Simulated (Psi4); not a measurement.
## Run report: Si2N2H4Cl2, interaction calculation (part 1 of 2)

System: Si2N2H4Cl2.
Method: SCAN/aug-cc-pVDZ, RKS (Psi4 1.11).

The geometry comes from this level: GFN2-xTB.

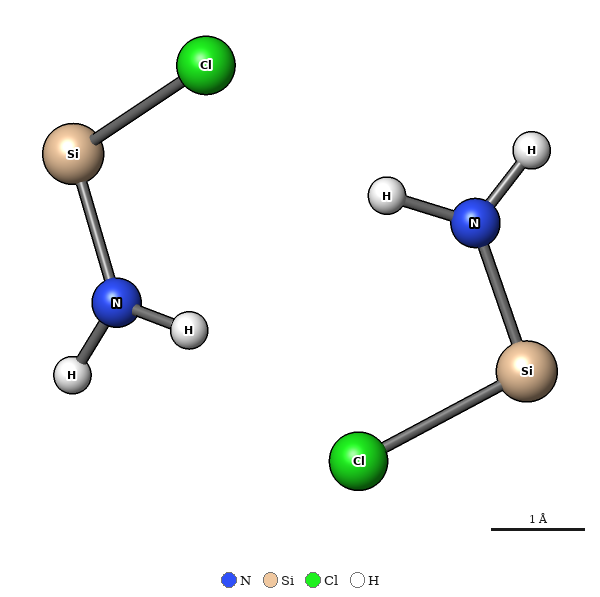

Figure 1. The structure as given in the input (ball-and-stick view, seen at an oblique angle). Bond lengths as drawn: Cl–Si 2.11 Å, H–N 1.01 Å and N–Si 1.70 Å.

## Input (calc.py)
```python
import psi4

psi4.set_memory('1600 MB')
psi4.set_num_threads(1)
psi4.core.set_output_file('output.dat', False)

m = psi4.geometry("""
0 1
N     -1.633780     0.802280     0.910090
Si    -1.626150    -0.248650     2.244860
Cl    -0.562620    -1.847490     1.371740
H     -2.079930     1.703830     0.934890
H     -1.188450     0.629190     0.014770
--
0 1
N      1.765660    -0.660080    -0.765100
Si     1.952280     0.580080    -1.910190
Cl    -0.061490     1.189970    -2.042210
H      2.538010    -1.218650    -0.442710
H      0.896460    -0.930490    -0.316160
units angstrom
symmetry c1
no_reorient
no_com
""")

psi4.set_options({
    'reference': 'rks',
})

result = psi4.energy('scan/aug-cc-pVDZ', bsse_type='nocp', molecule=m)
print('E =', round(result, 9))
```

Run as:
```bash
python calc.py
```

## What the program printed
```
Psi4 1.11 release

   => Loading Basis Set <=

    Name: AUG-CC-PVDZ
    Role: ORBITAL
    Keyword: BASIS

         ---------------------------------------------------------
                                   SCF
                              RKS Reference
                        1 Threads,   1525 MiB Core
         ---------------------------------------------------------

  ==> Geometry <==

    Molecular point group: c1
    Full point group: C1

    Geometry (in Bohr), charge = 0, multiplicity = 1:

       Center              X                  Y                   Z               Mass
    ------------   -----------------  -----------------  -----------------  -----------------
         N           -3.087396749250     1.516089475932     1.719820849518    14.003074004430
         SI          -3.072978138913    -0.469880401095     4.242170589995    27.976926534650
         CL          -1.063197712705    -3.491250119522     2.592212915335    34.968852682000
         H           -3.930498060124     3.219772064339     1.766686057429     1.007825032230
         H           -2.245845013800     1.188996780877     0.027911254873     1.007825032230

  Running in c1 symmetry.

  Rotational constants: A =      0.14776  B =      0.04552  C =      0.03531 [cm^-1]
  Rotational constants: A =   4429.78957  B =   1364.77015  C =   1058.57943 [MHz]
  Nuclear repulsion =  131.189528937945482

  Charge       = 0
  Multiplicity = 1
  Electrons    = 40
  Nalpha       = 20
  Nbeta        = 20

  ==> Algorithm <==

  SCF Algorithm Type is DF.
  DIIS enabled.
  MOM disabled.
  Fractional occupation disabled.
  Guess Type is SAD.
  Energy threshold   = 1.00e-06
  Density threshold  = 1.00e-06
  Integral threshold = 1.00e-12

  ==> Primary Basis <==

  Basis Set: AUG-CC-PVDZ
    Blend: AUG-CC-PVDZ
    Number of shells: 41
    Number of basis functions: 95
    Number of Cartesian functions: 101
    Spherical Harmonics?: true
    Max angular momentum: 2

  ==> DFT Potential <==

   => LibXC <=

    Version 7.1.2

   => Composite Functional: SCAN <=

    Deriv               =              1
    GGA                 =           TRUE
    Meta                =           TRUE

    Exchange Hybrid     =          FALSE
    MP2 Hybrid          =          FALSE

   => Exchange Functionals <=

    1.0000   XC_MGGA_X_SCAN

   => Correlation Functionals <=

    1.0000   XC_MGGA_C_SCAN

   => LibXC Density Thresholds  <==

    XC_MGGA_C_SCAN:  1.00E-15
    XC_MGGA_X_SCAN:  1.00E-15

   => Molecular Quadrature <=

    Radial Scheme          =       TREUTLER
    Pruning Scheme         =           NONE
    Nuclear Scheme         =       TREUTLER

    Blocking Scheme        =         OCTREE
    BS radius alpha        =              1
    Pruning alpha          =              1
    Radial Points          =             75
    Spherical Points       =            302
    Total Points           =         110015
    Total Blocks           =            890
    Max Points             =            256
    Max Functions          =             95
    Weights Tolerance      =       1.00E-15

   => Loading Basis Set <=

    Name: (AUG-CC-PVDZ AUX)
    Role: JKFIT
    Keyword: DF_BASIS_SCF

  ==> Integral Setup <==

  DFHelper Memory: AOs need 0.030 GiB; user supplied 0.403 GiB.
  SCF_SUBTYPE=INCORE selected. In-core MEM_DF algorithm will be used.
  Using in-core AOs.

  ==> MemDFJK: Density-Fitted J/K Matrices <==

    J tasked:                   Yes
    K tasked:                    No
    wK tasked:                   No
    Memory [MiB]:               412
    Algorithm:                 Core
    Schwarz Cutoff:           1E-12
    Mask sparsity (%):       0.0000
    Fitting Condition:        1E-10

   => Auxiliary Basis Set <=

  Basis Set: (AUG-CC-PVDZ AUX)
    Blend: AUG-CC-PVDZ-JKFIT
    Number of shells: 132
    Number of basis functions: 406
    Number of Cartesian functions: 471
    Spherical Harmonics?: true
    Max angular momentum: 3

  Cached 100.0% of DFT collocation blocks in 0.715 [GiB].

  Minimum eigenvalue in the overlap matrix is 1.0633722274E-03.
  Reciprocal condition number of the overlap matrix is 1.3434785002E-04.
    Using symmetric orthogonalization.

  ==> Pre-Iterations <==

  SCF Guess: Superposition of Atomic Densities via on-the-fly atomic UHF (no occupation information).

   -------------------------
    Irrep   Nso     Nmo
   -------------------------
     A         95      95
   -------------------------
    Total      95      95
   -------------------------

  ==> Iterations <==

                           Total Energy        Delta E     RMS |[F,P]|

   @DF-RKS iter SAD:  -805.33663387391482   -8.05337e+02   0.00000e+00
   @DF-RKS iter   1:  -805.36775415927536   -3.11203e-02   9.65338e-03 ADIIS/DIIS
   @DF-RKS iter   2:  -803.83765778877944    1.53010e+00   1.71093e-02 ADIIS/DIIS
   @DF-RKS iter   3:  -805.70365723591703   -1.86600e+00   2.47039e-03 ADIIS/DIIS
   @DF-RKS iter   4:  -805.74085406782331   -3.71968e-02   1.15401e-03 ADIIS/DIIS
   @DF-RKS iter   5:  -805.74906010550160   -8.20604e-03   2.05659e-04 ADIIS/DIIS
   @DF-RKS iter   6:  -805.74929998281891   -2.39877e-04   8.59106e-05 DIIS
   @DF-RKS iter   7:  -805.74934214647078   -4.21637e-05   2.67975e-05 DIIS
   @DF-RKS iter   8:  -805.74934637919580   -4.23273e-06   5.55989e-06 DIIS
   @DF-RKS iter   9:  -805.74934656706898   -1.87873e-07   8.68237e-07 DIIS
  Energy and wave function converged.

  ==> Post-Iterations <==

   Electrons on quadrature grid:
      Ntotal   =   40.0000087400 ; deviation = 8.740e-06

    Orbital Energies [Eh]
    ---------------------

    Doubly Occupied:

       1A   -101.257307     2A    -65.890499     3A    -14.181988
       4A     -9.383262     5A     -7.120397     6A     -7.115706
       7A     -7.114040     8A     -5.253258     9A     -3.595855
      10A     -3.594639    11A     -3.589298    12A     -0.853285
      13A     -0.775452    14A     -0.500523    15A     -0.489927
      16A     -0.379727    17A     -0.320152    18A     -0.301453
      19A     -0.277613    20A     -0.232781

    Virtual:

      21A     -0.087539    22A     -0.019145    23A     -0.001638
      24A      0.030669    25A      0.041646    26A      0.052513
      27A      0.055461    28A      0.083121    29A      0.094594
      30A      0.096205    31A      0.114161    32A      0.120124
      33A      0.127597    34A      0.129418    35A      0.149643
      36A      0.155191    37A      0.166679    38A      0.190081
      39A      0.194792    40A      0.212248    41A      0.220250
      42A      0.274227    43A      0.291419    44A      0.293533
      45A      0.313684    46A      0.343504    47A      0.362944
      48A      0.381364    49A      0.395563    50A      0.397831
      51A      0.411551    52A      0.437322    53A      0.444661
      54A      0.463673    55A      0.505710    56A      0.512427
      57A      0.548230    58A      0.548704    59A      0.579590
      60A      0.583176    61A      0.587115    62A      0.639583
      63A      0.669028    64A      0.714461    65A      0.748096
      66A      0.766643    67A      0.780894    68A      0.795569
      69A      0.836790    70A      0.848754    71A      0.965354
      72A      1.056677    73A      1.092945    74A      1.108037
      75A      1.184682    76A      1.190205    77A      1.231182
      78A      1.260101    79A      1.289360    80A      1.357271
      81A      1.456350    82A      1.702493    83A      1.766218
      84A      1.821466    85A      1.844193    86A      1.986195
      87A      2.038560    88A      2.113628    89A      2.169517
      90A      2.277746    91A      2.357950    92A      2.454982
      93A      2.640656    94A      3.005880    95A      3.173083

    Final Occupation by Irrep:
              A
    DOCC [    20 ]
    NA   [    20 ]
    NB   [    20 ]

  @DF-RKS Final Energy:  -805.74934656706898

   => Energetics <=

    Nuclear Repulsion Energy =            131.1895289379454823
    One-Electron Energy =               -1373.3524290866785122
    Two-Electron Energy =                 493.2714897495657169
    DFT Exchange-Correlation Energy =     -56.8579361679015705
    Empirical Dispersion Energy =           0.0000000000000000
    VV10 Nonlocal Energy =                  0.0000000000000000
    Total Energy =                       -805.7493465670689829

Computation Completed

Properties will be evaluated at   0.000000,   0.000000,   0.000000 [a0]

Properties computed using the SCF density matrix

 Multipole Moments:

 ------------------------------------------------------------------------------------
     Multipole            Electronic (a.u.)      Nuclear  (a.u.)        Total (a.u.)
 ------------------------------------------------------------------------------------

 L = 1.  Multiply by 2.5417464519 to convert [e a0] to [Debye]
 Dipole X            :         88.6276221          -88.8841754           -0.2565533
 Dipole Y            :         51.8625828          -50.9081825            0.9544003
 Dipole Z            :       -117.7704772          117.2913511           -0.4791261
 Magnitude           :                                                    1.0982993

 ------------------------------------------------------------------------------------

	total time  =          7 seconds =       0.12 minutes

    Psi4 run time: 0:00:07.28

    -----------------------------------------------------------------------
                               Psi4 1.11 release

    h
    h
    h

    -----------------------------------------------------------------------

    Memory:     1.5 GiB
    Threads:    1
                ecpint, einsums, f̶o̶r̶t̶e̶, gauxc, gcp, g̶d̶m̶a̶, geometric, g̶p̶u̶_̶d̶f̶c̶c̶,
                i̶n̶t̶e̶g̶r̶a̶t̶o̶r̶x̶x̶, i̶p̶i̶, libefp, m̶d̶i̶, m̶p̶2̶d̶, m̶r̶c̶c̶, ooo,
                o̶p̶e̶n̶f̶e̶r̶m̶i̶o̶n̶p̶s̶i̶4̶, pcmsolver, p̶s̶i̶4̶f̶o̶c̶k̶c̶i̶, p̶s̶i̶x̶a̶s̶,
                p̶y̶e̶i̶n̶s̶u̶m̶s̶, r̶e̶s̶p̶, s̶i̶m̶i̶n̶t̶, s̶n̶s̶m̶p̶2̶,
                v̶2̶r̶d̶m̶_̶c̶a̶s̶s̶c̶f̶

  ==> Geometry <==

    Molecular point group: c1
    Full point group: C1

    Geometry (in Bohr), charge = 0, multiplicity = 1:

       Center              X                  Y                   Z               Mass
    ------------   -----------------  -----------------  -----------------  -----------------
         N            3.336613830676    -1.247370420892    -1.445829458588    14.003074004430
         SI           3.689274520209     1.096192330856    -3.609735947588    27.976926534650
         CL          -0.116199259454     2.248717397511    -3.859217590671    34.968852682000
         H            4.796143803673    -2.302914742789    -0.836600653001     1.007825032230
         H            1.694063882428    -1.758371262477    -0.597455811825     1.007825032230

  Running in c1 symmetry.

  Rotational constants: A =      0.14833  B =      0.04546  C =      0.03522 [cm^-1]
  Rotational constants: A =   4446.90670  B =   1362.90364  C =   1055.89424 [MHz]
  Nuclear repulsion =  131.214813416748086

  Charge       = 0
  Multiplicity = 1
  Electrons    = 40
  Nalpha       = 20
  Nbeta        = 20

   => Molecular Quadrature <=

    Radial Scheme          =       TREUTLER
    Pruning Scheme         =           NONE
    Nuclear Scheme         =       TREUTLER

    Blocking Scheme        =         OCTREE
    BS radius alpha        =              1
    Pruning alpha          =              1
    Radial Points          =             75
    Spherical Points       =            302
    Total Points           =         110022
    Total Blocks           =            890
    Max Points             =            256
    Max Functions          =             95
    Weights Tolerance      =       1.00E-15

  ==> MemDFJK: Density-Fitted J/K Matrices <==

    J tasked:                   Yes
    K tasked:                    No
    wK tasked:                   No
    Memory [MiB]:               413
    Algorithm:                 Core
    Schwarz Cutoff:           1E-12
    Mask sparsity (%):       0.0000
    Fitting Condition:        1E-10

   => Auxiliary Basis Set <=

  Basis Set: (AUG-CC-PVDZ AUX)
    Blend: AUG-CC-PVDZ-JKFIT
    Number of shells: 132
    Number of basis functions: 406
    Number of Cartesian functions: 471
    Spherical Harmonics?: true
    Max angular momentum: 3

  Cached 100.0% of DFT collocation blocks in 0.714 [GiB].

  Minimum eigenvalue in the overlap matrix is 1.0625432855E-03.
  Reciprocal condition number of the overlap matrix is 1.3426139608E-04.
    Using symmetric orthogonalization.

  ==> Iterations <==

                           Total Energy        Delta E     RMS |[F,P]|
```

The Psi4 run behind this (10 atoms in its input) took 58 s (wall time) on one thread of Intel Xeon Platinum 8581C (Emerald Rapids). The host was shared with other jobs, which can slow a run.
